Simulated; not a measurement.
## Single-point calculation of ZnSi2N2

- system: ZnSi2N2 (P4/mmm, 5 atoms in the cell)
- method: DFT PBE, scalar-relativistic, plane waves, PAW, spin-polarised

The structure was made by a generator, so it may or may not be a known phase. Figures and captions count atoms from 1; the log counts them from 0 in places.

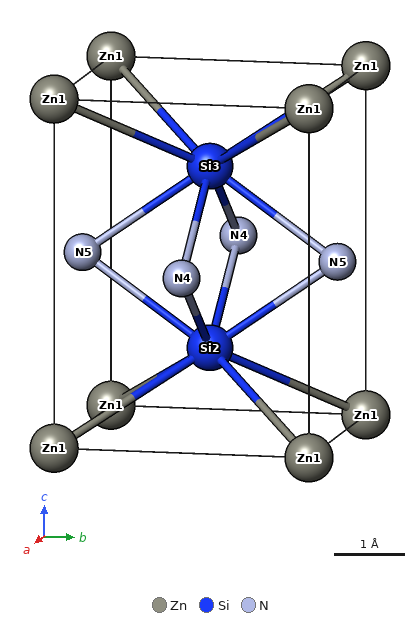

Fig. 1: The structure as given in the input (ball-and-stick view of the cell of the calculation, seen slightly off an axis; atoms are numbered from 1 in the order of the input).

Input file
```yaml
crystal:
  lattice:
    - [3.75652344, 0.0, 0.0]
    - [0.0, 3.75652344, 0.0]
    - [0.0, 0.0, 5.09561344]
  atoms:
    - { symbol: Zn, position: [0.0, 0.0, 0.0] }
    - { symbol: Si, position: [0.5, 0.5, 0.23999999] }
    - { symbol: Si, position: [0.5, 0.5, 0.76000001] }
    - { symbol: "N", position: [0.0, 0.5, 0.5], spin: 1.0 }
    - { symbol: "N", position: [0.5, 0.0, 0.5], spin: 1.0 }
basis:
  ecutwfc: 420
kpoints:
  mp_grid: { grid: [4, 4, 4] }
hamiltonian:
  xc: pbe
scf:
  occupations: { method: gaussian, width: 0.1 }
  lower_state_search: "off"
output:
  forces: true
  stress: true
  eigenvalues: true
  populations: true
magnetization:
  spin_polarized: true
```

Command:
```bash
dft run input.yaml --threads 1 --pin off --max-ram 2560MiB --backend cpu --events-out ev --progress --plain --runs-dir out
```

The program's output
```
Engine: dft, x86_64-unknown-linux-gnu
Pseudopotentials: kind: paw
Pseudopotential: Zn, paw, valence charge 12, recommended cutoff 420 eV (normal), Zn.paw
Pseudopotential: Si, paw, valence charge 4, recommended cutoff 420 eV (normal), Si.paw
Pseudopotential: N, paw, valence charge 5, recommended cutoff 420 eV (normal), N.paw
Functional definition: PBE
  parameter kappa = 0.804
  parameter beta = 0.06672455060314922
  exchange = pbe_x(kappa = kappa, mu = beta*pi^2/3)
  correlation = pbe_c(beta = beta)
Crystal: 5 atoms, lattice volume = 71.907 Å³
Basis set: ecut = 420 eV, 1401 PW (Γ), exchange–correlation on 54×54×72 points (8 copies of the dense FFT grid, shifted against one another)
Bands: 21, of which v1, the nominal top of the filled ones, is band 15 counted from 1 (14 counted from 0)
Symmetry: 16 space group operations
Space group: P4/mmm (ITA 123), of the structure as read, at distance tolerance 4.2e-5 Å
Magnetic group: BNS 123.339 (UNI 999), of the structure as read, at distance tolerance 4.2e-5 Å
k-points: 18 of 64
Non-local potential: Zn, projectors of the file, l = 0: 2, l = 1: 2, l = 2: 3, l = 3: 1
Non-local potential: Si, projectors of the file, l = 0: 2, l = 1: 2, l = 2: 2
Non-local potential: N, projectors of the file, l = 0: 2, l = 1: 2, l = 2: 1
PAW form: soft (Blöchl's): semilocal exchange-correlation on the pseudo side does not see the compensation charge
PAW one-centre angular grid: Zn, 590 points (default); XC on 64 Gauss nodes
PAW one-centre angular grid: Si, 110 points (default); XC on 64 Gauss nodes
PAW one-centre angular grid: N, 110 points (default); XC on 64 Gauss nodes
Initial density: superposition of atomic densities (chi_scale 0.1, normalization cell, long waves kept (reshape's long-wave potential 0.36 eV rms))
Starting moments: Σ|m| = 2 μB on 2 of 5 sites
Initial wavefunctions: pseudopotential atomic-orbital guess
Functional: x = pbe(κ = 0.804, μ = 0.2195149727645171), c = pbe(β = 0.06672455060314922)
SCF iter   1: F=—  HF=-5352.796871 eV  |F-HF|=—  |Δ(HF+E_count)|=         —  Δρ=4.86e-2 (↑4.86e-2 ↓2.68e-2)  dr2=6.23e0  dr2_m=2.60e-1  M=0.853 μB ∫|m|=1.080 μB  β_m=0.30  ethr=3.10e-3  ⟨swp⟩=5.7  Hψ=3625  notcnv=0
preconditioner: auto → Kerker (q_TF=auto, 2.358 Å⁻¹)  [metal: Δε(μ)=0.054 eV  Ē_g=9.719 eV  σ=0.100 eV  W_gap=0.29  n_scr=14 (ndim 8)  ℏωp=24.0 eV  f_vac=0.000  D(μ)=3.05/eV (n_scr^D=28)]
spin=Collinear: Kerker preconditioning applied to the charge; magnetization (m = ρ↑ − ρ↓) channel mixes plain (no charge-response kernel on spin).
SCF iter   2: F=—  HF=-5352.141510 eV  |F-HF|=—  |Δ(HF+E_count)|=   6.55e-1  Δρ=2.29e-2 (↑2.29e-2 ↓1.83e-2)  dr2=1.27e0  dr2_m=1.44e-1  M=0.820 μB ∫|m|=1.024 μB  β_m=0.30  ethr=3.10e-3  ⟨swp⟩=2.2  Hψ=1645  notcnv=0  defer=36
SCF iter   3: F=—  HF=-5351.986057 eV  |F-HF|=—  |Δ(HF+E_count)|=   1.55e-1  Δρ=1.39e-2 (↑1.36e-2 ↓1.39e-2)  dr2=4.41e-1  dr2_m=7.87e-2  M=0.830 μB ∫|m|=1.002 μB  β_m=0.30  ethr=3.10e-3  ⟨swp⟩=1.8  Hψ=851  notcnv=0  defer=35
SCF iter   4: F=—  HF=-5351.888294 eV  |F-HF|=—  |Δ(HF+E_count)|=   9.78e-2  Δρ=1.13e-2 (↑1.01e-2 ↓1.13e-2)  dr2=3.08e-2  dr2_m=6.30e-2  M=0.700 μB ∫|m|=0.899 μB  β_m=0.30  ethr=1.47e-3  ⟨swp⟩=3.4  Hψ=1618  notcnv=0  defer=37
SCF iter   5: F=—  HF=-5351.910321 eV  |F-HF|=—  |Δ(HF+E_count)|=   2.20e-2  Δρ=1.02e-2 (↑1.02e-2 ↓8.37e-3)  dr2=1.20e-2  dr2_m=5.55e-2  M=0.617 μB ∫|m|=0.785 μB  β_m=0.30  ethr=1.03e-4  ⟨swp⟩=1.9  Hψ=1032  notcnv=0  defer=37
SCF iter   6: F=—  HF=-5351.929024 eV  |F-HF|=—  |Δ(HF+E_count)|=   1.87e-2  Δρ=9.56e-3 (↑9.56e-3 ↓9.03e-3)  dr2=1.76e-3  dr2_m=5.66e-2  M=0.493 μB ∫|m|=0.661 μB  β_m=0.30  ethr=4.01e-5  ⟨swp⟩=1.6  Hψ=876  notcnv=0  defer=37
SCF iter   7: F=—  HF=-5351.947897 eV  |F-HF|=—  |Δ(HF+E_count)|=   1.89e-2  Δρ=9.34e-3 (↑9.34e-3 ↓8.78e-3)  dr2=7.53e-4  dr2_m=5.37e-2  M=0.398 μB ∫|m|=0.557 μB  β_m=0.30  ethr=5.86e-6  ⟨swp⟩=2.0  Hψ=1244  notcnv=0  defer=37
SCF iter   8: F=—  HF=-5351.964856 eV  |F-HF|=—  |Δ(HF+E_count)|=   1.70e-2  Δρ=8.09e-3 (↑8.09e-3 ↓7.77e-3)  dr2=3.05e-4  dr2_m=4.13e-2  M=0.346 μB ∫|m|=0.489 μB  β_m=0.30  ethr=2.51e-6  ⟨swp⟩=2.1  Hψ=1338  notcnv=0  defer=36
SCF iter   9: F=—  HF=-5351.977342 eV  |F-HF|=—  |Δ(HF+E_count)|=   1.25e-2  Δρ=6.58e-3 (↑6.39e-3 ↓6.58e-3)  dr2=6.74e-5  dr2_m=2.77e-2  M=0.322 μB ∫|m|=0.445 μB  β_m=0.30  ethr=1.02e-6  ⟨swp⟩=2.1  Hψ=1375  notcnv=0  defer=36
SCF iter  10: F=—  HF=-5351.985625 eV  |F-HF|=—  |Δ(HF+E_count)|=   8.28e-3  Δρ=5.53e-3 (↑5.53e-3 ↓5.27e-3)  dr2=3.19e-4  dr2_m=1.92e-2  M=0.301 μB ∫|m|=0.408 μB  β_m=0.30  ethr=2.25e-7  ⟨swp⟩=2.8  Hψ=1419  notcnv=0  defer=33
SCF iter  11: F=—  HF=-5351.991329 eV  |F-HF|=—  |Δ(HF+E_count)|=   5.70e-3  Δρ=4.89e-3 (↑4.89e-3 ↓4.27e-3)  dr2=1.02e-3  dr2_m=1.38e-2  M=0.280 μB ∫|m|=0.373 μB  β_m=0.30  ethr=2.25e-7  ⟨swp⟩=2.5  Hψ=1316  notcnv=0  defer=33
Mixer restart at iter 11: flushing history
spin-set hold released at iteration 11 (site moments contracting): the magnetisation degrees of freedom join the quasi-Newton model from the next iteration; the mixer history was flushed
SCF iter  12: F=—  HF=-5351.995254 eV  |F-HF|=—  |Δ(HF+E_count)|=   3.93e-3  Δρ=4.11e-3 (↑4.11e-3 ↓3.73e-3)  dr2=6.53e-4  dr2_m=1.00e-2  M=0.260 μB ∫|m|=0.342 μB  β_m=0.39  ethr=2.25e-7  ⟨swp⟩=2.4  Hψ=1348  notcnv=0  defer=33
SCF iter  13: F=—  HF=-5352.004731 eV  |F-HF|=—  |Δ(HF+E_count)|=   9.48e-3  Δρ=2.66e-3 (↑2.66e-3 ↓2.31e-3)  dr2=5.39e-4  dr2_m=3.93e-3  M=0.160 μB ∫|m|=0.210 μB  β_m=0.58  ethr=2.25e-7  ⟨swp⟩=3.1  Hψ=1815  notcnv=0  defer=33
SCF iter  14: F=—  HF=-5352.010491 eV  |F-HF|=—  |Δ(HF+E_count)|=   5.76e-3  Δρ=1.55e-3 (↑6.02e-4 ↓1.55e-3)  dr2=9.25e-4  dr2_m=7.10e-4  M=0.045 μB ∫|m|=0.064 μB  β_m=0.90  ethr=2.25e-7  ⟨swp⟩=3.0  Hψ=1864  notcnv=0  defer=32
SCF iter  15: F=—  HF=-5352.011149 eV  |F-HF|=—  |Δ(HF+E_count)|=   6.58e-4  Δρ=6.65e-4 (↑6.65e-4 ↓4.75e-4)  dr2=1.18e-4  dr2_m=1.38e-4  M=-0.011 μB ∫|m|=0.017 μB  β_m=0.91  ethr=2.25e-7  ⟨swp⟩=3.1  Hψ=1724  notcnv=0  defer=30
SCF iter  16: F=—  HF=-5352.011279 eV  |F-HF|=—  |Δ(HF+E_count)|=   1.29e-4  Δρ=1.74e-4 (↑9.47e-5 ↓1.74e-4)  dr2=1.04e-5  dr2_m=9.07e-6  M=0.003 μB ∫|m|=0.005 μB  β_m=0.95  ethr=2.25e-7  ⟨swp⟩=2.0  Hψ=1343  notcnv=0  defer=30
SCF iter  17: F=—  HF=-5352.011283 eV  |F-HF|=—  |Δ(HF+E_count)|=   4.80e-6  Δρ=9.74e-5 (↑8.04e-5 ↓9.74e-5)  dr2=9.37e-6  dr2_m=1.03e-6  M=0.001 μB ∫|m|=0.002 μB  β_m=0.95  ethr=3.47e-8  ⟨swp⟩=2.0  Hψ=1273  notcnv=0  defer=30
SCF iter  18: F=—  HF=-5352.011278 eV  |F-HF|=—  |Δ(HF+E_count)|=   5.11e-6  Δρ=2.46e-5 (↑2.46e-5 ↓1.69e-5)  dr2=1.88e-6  dr2_m=6.45e-8  M=0.000 μB ∫|m|=0.001 μB  β_m=0.98  ethr=3.12e-8  ⟨swp⟩=2.2  Hψ=1212  notcnv=0  defer=30
SCF iter  19: F=—  HF=-5352.011278 eV  |F-HF|=—  |Δ(HF+E_count)|=   1.84e-7  Δρ=1.49e-5 (↑6.95e-6 ↓1.49e-5)  dr2=4.85e-7  dr2_m=2.46e-8  M=-0.000 μB ∫|m|=0.000 μB  β_m=0.99  ethr=6.25e-9  ⟨swp⟩=2.8  Hψ=1273  notcnv=0  defer=29
iter 20 did not close the SCF: its close was put off for a magnetic moment that had not settled (scf_convergence_deferred on its scf_iter line)
SCF iter  20: F=-5352.011278 eV  HF=-5352.011278 eV  |F-HF|=1.01e-8  |Δ(HF+E_count)|=   3.31e-8  Δρ=2.09e-6 (↑2.09e-6 ↓1.37e-6)  dr2=1.42e-8  dr2_m=1.58e-10  M=0.000 μB ∫|m|=0.000 μB  β_m=0.99  ethr=3.33e-10  ⟨swp⟩=6.6  Hψ=3349  notcnv=0
iter 21 did not close the SCF: its close was put off for a magnetic moment that had not settled (scf_convergence_deferred on its scf_iter line)
SCF iter  21: F=-5352.011278 eV  HF=-5352.011278 eV  |F-HF|=4.27e-11  |Δ(HF+E_count)|=   1.27e-9  Δρ=7.67e-7 (↑5.58e-7 ↓7.67e-7)  dr2=5.49e-10  dr2_m=1.29e-10  M=-0.000 μB ∫|m|=0.000 μB  β_m=1.00  ethr=4.72e-11  ⟨swp⟩=1.3  Hψ=2188  notcnv=0
SCF iter  22: F=-5352.011278 eV  HF=-5352.011278 eV  |F-HF|=1.06e-10  |Δ(HF+E_count)|=  2.94e-10  Δρ=2.63e-7 (↑1.79e-7 ↓2.63e-7)  dr2=1.67e-10  dr2_m=3.98e-12  M=-0.000 μB ∫|m|=0.000 μB  ethr=1.83e-12  ⟨swp⟩=1.0  Hψ=2133  notcnv=0
WARN: the starting moments were not kept: the SCF closed with an absolute magnetisation of 5.1e-6 μB, where they sum to 2 μB in size (2 sites). That is at most 0.1 of that sum. Measured as dr2_m measures the in/out step, that magnetisation stands 7.7e-12 eV from none, at or under the dr2_threshold of 1.0e-7 eV: it is no larger than a step whose dr2_m would equal this threshold. The system may hold no moment; this SCF shows only that its start led to no more than that. To try another start: raise the starting moments (crystal.atoms[].spin, magnetization.per_species, magnetization.initial_magnetization, or on a non-collinear deck that types none of these the spinor_matrix: blocks that start its atoms; where the total moment is fixed, keep their sum and leave initial_magnetization as it is; typed ones take the place of any that the run laid by itself, positive ones on a crystal's lanthanoids without a Hubbard term where scf.initial_density.shell_occupations: [] is typed) or, if the notice of its spin-set hold's release reads "site moments contracting" or "site moments show no strong build", lengthen the hold (scf.mixing.spin_hold: { on: { confirm: 4 } }). Each may lead to a state that holds a moment. A second SCF, from the converged charge density, with the starting moments and any scf.initial_density.shell_occupations laid on it anew, would have followed, and was not run: the deck does not ask for one (magnetization.retry_lost_moments is false, the default). To let it run, set magnetization.retry_lost_moments: true and run the deck again, where that key's refused combinations let it; where memory then withholds it, that run's warning says so.
SCF 1 converged in 22 iterations: F = -5352.011278 eV  dr2 = 1.67e-10
  greatest PAW one-centre occupation: 0.986 electrons in one spin orbital (limit 2), on the Zn atom at site 0 (counted from 0), in its partial waves of l = 2
```

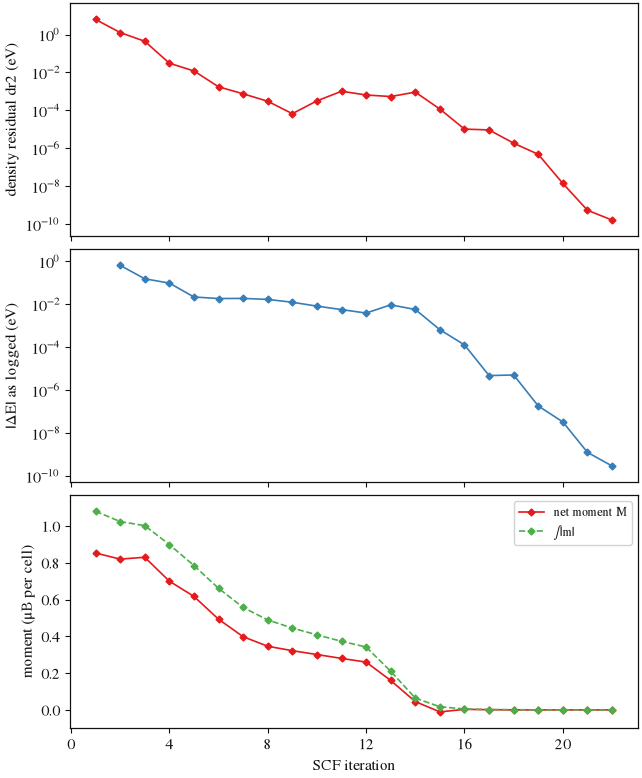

Fig. 2: Convergence of the self-consistent field: density residual dr2, size of the energy change and magnetic moment against the SCF iteration. The residual falls unevenly and jumps up by a factor of two or more 2 times on the way down. The net moment goes from 0.9 to 0.0 μB per cell, and ∫|m| falls to zero.

```
SCF converged after 22 iterations
Magnetization: -0.0000 μB (15.0000 up, 15.0000 down)
Absolute magnetization: 0.0000 μB (∫|ρ↑−ρ↓|, with the PAW one-centre terms)
Spin contamination: 0.0000 ħ² per cell (⟨S²⟩ above its minimum at these occupations)
Per-site moments (μB) at R_I (Å): [(-2.3901543254437207e-8, 1.2062598893959182), (2.7887204520581955e-7, 0.948132834111616), (2.788720452479325e-7, 0.9481328341116158), (-1.8248130458980011e-6, 0.9481328341116158), (-1.8248130456573468e-6, 0.9481328341116158)]
Free energy (F): -5352.011278 eV
Harris-Foulkes:  -5352.011278 eV  (|F-HF|=1.06e-10)
Internal energy: -5352.000764 eV  (E = F + TS)
E sigma→0 (E₀):  -5352.006021 eV
Entropy (-TS):   -0.010514 eV (-2.103 meV/atom)
Fermi energy:    7.523641 eV
--- Per-component energies (eV) ---
  E_band       = 33.572015
  E_kinetic    = 447.838080
  E_local      = -2253.006275  (includes V_loc(G=0)·N_el)
  E_nonlocal   = 754.529000
  E_hartree    = 902.960410
  E_xc         = -360.389996
  E_vxc        = -288.259308  (∫ρ·V_xc dr)
  E_paw        = -3102.034010  (= ΣΔE_a)
  E_vpaw       = -433.450351  (= ΣTr[D̂ρ^β])
  E_aug_tail   = -0.000155  (compensation charges beyond the density's cutoff)
  E_ewald      = -1741.897818
  E_smearing   = -0.010514  (= −TS)
  E_closure    = 0.000000  (closes the sum)
  Σ components = -5352.011278   (vs F -5352.011278, Δ=0.00e0)
--- Forces (eV/Å), atoms counted from 1 ---
  atom   1  Zn    -0.00000000     0.00000000     0.00000000
  atom   2  Si     0.00000000     0.00000000     2.76404324
  atom   3  Si     0.00000000     0.00000000    -2.76404324
  atom   4  N      0.00000000     0.00000000     0.00000000
  atom   5  N     -0.00000000     0.00000000     0.00000000
  max |Σ_I F_I| component: 5.62e-30 eV/Å
--- Stress (GPa, compression-positive) ---
      -18.368201       0.000000       0.000000
        0.000000     -18.368201       0.000000
        0.000000       0.000000     -15.324903
  P = ⅓ Tr σ = -17.3538 GPa (-173.538 kbar)
--- Band table (eV; the first three rows and the last of 36) ---
  k-point 0 ↑: bands = ["-8.3222", "-4.6089", "-1.5893", "0.1035", "0.4044", "0.4783", "0.5023", "0.5023", "0.7198", "2.5749", "2.5749", "5.7832", "5.9418", "7.6340", "7.6340", "8.6111", "8.7980", "8.7980", "9.6700", "10.6899", "10.6899"]
  k-point 1 ↑: bands = ["-8.2494", "-4.6014", "-2.5420", "0.3857", "0.4751", "0.4785", "0.4817", "0.4817", "1.9416", "2.7034", "2.7034", "5.7177", "5.9135", "7.5896", "7.6452", "7.6452", "7.7747", "7.7747", "9.8005", "12.2830", "12.2830"]
  k-point 2 ↑: bands = ["-8.1710", "-4.5939", "-3.1102", "0.3668", "0.4622", "0.4622", "0.4788", "0.5040", "2.8444", "2.8444", "4.0649", "4.5851", "5.6573", "7.1450", "7.1450", "7.6597", "7.6597", "7.9795", "8.3378", "13.8859", "13.8859"]
  k-point 17 ↓: bands = ["-6.0800", "-6.0800", "-2.1442", "-1.1531", "0.4832", "0.4832", "0.5747", "0.5968", "1.3489", "2.3673", "2.3673", "3.2892", "5.3433", "7.4209", "8.1059", "8.1059", "8.7313", "8.7798", "9.6706", "10.5263", "10.5263"]
--- Löwdin populations: 5 sites ---
  site symbol       q [e]    m [muB]
     0     Zn     11.0255    -0.0000
     1     Si      3.6958     0.0000
     2     Si      3.6958     0.0000
     3      N      5.6018    -0.0000
     4      N      5.6018    -0.0000
  spilling = 0.012642 (of n_electrons = 30.000000)
```

File populations.tsv
```
# site	symbol	l	j	q_up	q_dn
# orbitals = lowdin
# n_electrons = 30.000000
# spilling = 0.012642
0	Zn	0_4S	-	0.529338	0.529338
0	Zn	2_3D	-	4.983422	4.983422
1	Si	0_3S	-	0.712404	0.712404
1	Si	1_3P	-	1.135483	1.135482
2	Si	0_3S	-	0.712404	0.712404
2	Si	1_3P	-	1.135483	1.135482
3	N	0_2S	-	0.907755	0.907755
3	N	1_2P	-	1.893165	1.893167
4	N	0_2S	-	0.907755	0.907755
4	N	1_2P	-	1.893165	1.893167
```

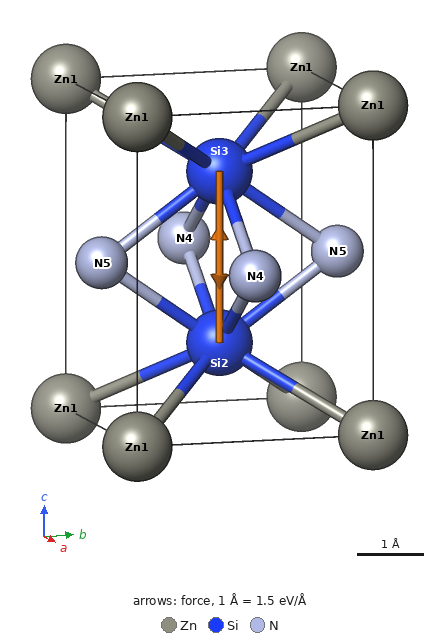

Fig. 3: Forces on the atoms as orange arrows (ball-and-stick view of the cell of the calculation, seen slightly off an axis; atoms are numbered from 1 in the order of the input). The largest act on Si2, Si3 (2.76 eV/Å). The geometry is not a stationary point of this energy.

Key numbers

- outcome: converged
- space group (tolerance 0.01 Å): P4/mmm (123)
- electrons treated: 30
- free energy: −5352.0113 eV
- Fermi energy: 7.524 eV
- gap on the k-point mesh: none (metallic)
- net moment of the cell: 0.00 μB
- integrated absolute moment: 0.00 μB
- pressure: −17.35 GPa
- largest force (length of the vector): 2.764 eV/Å
- hardware: 1 thread of Intel Xeon @ 2.70GHz, 189 GiB of memory available, shared host
- wall time: 10 s
- peak memory: 0.38 GiB

Warnings of the run: some starting moments were not kept. The cell is under a tension of 17.4 GPa at this level, so it is not at its equilibrium volume.
